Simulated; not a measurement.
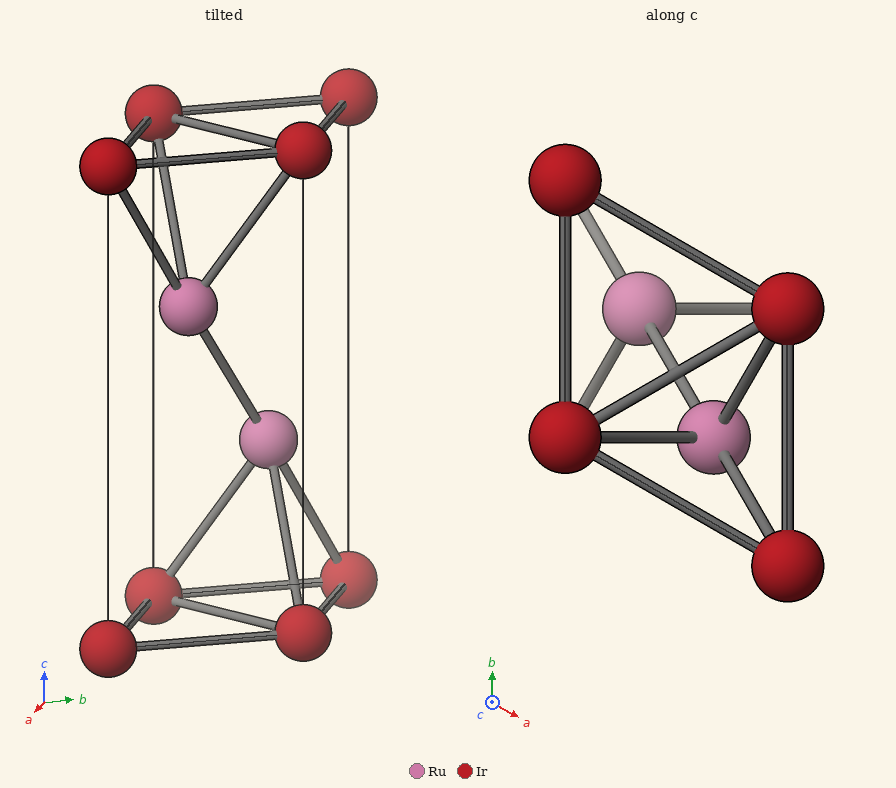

A ball-and-stick picture of a crystal structure, seen slightly off an axis and along the c axis. The frame is the conventional unit cell; atoms at its boundary are shown with their periodic copies. Cell: a = 2.71 Å, b = 2.71 Å, c = 6.64 Å, α = 90.00°, β = 90.00°, γ = 120.00°.

Origin of the cell: a structure type filled with these elements by a generator (whether the compound takes this form wasn't checked). Earlier steps of the study, as a rule a relaxation of our own, may have changed the cell and positions, so they can lie some per cent off the listed ones. A calculation with the program used it as input.

Question: Give a description of the structure.

Answer: Its composition is IrRu2. It takes space group P-3m1 (No. 164) on a primitive hexagonal lattice. The cell holds 3 atoms (1 Ir, 2 Ru), Z = 1. Ru is linked to nine Ru and three Ir in a cuboctahedral arrangement (about 2.7 Å to Ru, 2.7 Å to Ir). Each Ir atom is coordinated by six Ru and six Ir in a cuboctahedral arrangement (about 2.7 Å to Ru, 2.7 Å to Ir). The bonds build a three-dimensional framework.

Run with DFT PBE, scalar-relativistic, plane waves, PAW and these settings: 420 eV cutoff, 18×18×8 k-points, Gaussian smearing of 0.1 eV, no spin polarisation.

Question: Metal or not?

Answer: A metal: bands cross the Fermi level.

Question: List the Bader charges.

Answer: Ir -0.20 e; Ru +0.10 e.

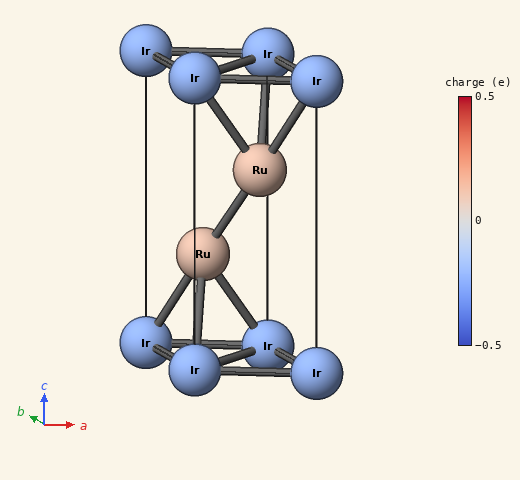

The atoms coloured by those charges. The run's cell of 3 atoms is drawn.

Question: Has the structure come to rest?

Answer: Yes. All forces vanish to within 0.01 eV/Å. The pressure is 0.0 GPa, close to zero.

Run time: the PBE single point behind this (3 atoms in its input) needed 31 s (wall time) on one thread of Intel Xeon Gold 6455B (Sapphire Rapids), with a peak memory of 0.68 GiB. The command was `dft run input.yaml --threads 1 --pin off --max-ram 2560MiB --backend cpu --events-out ev --progress --plain --runs-dir out`. The host was shared, and the program was a development build.
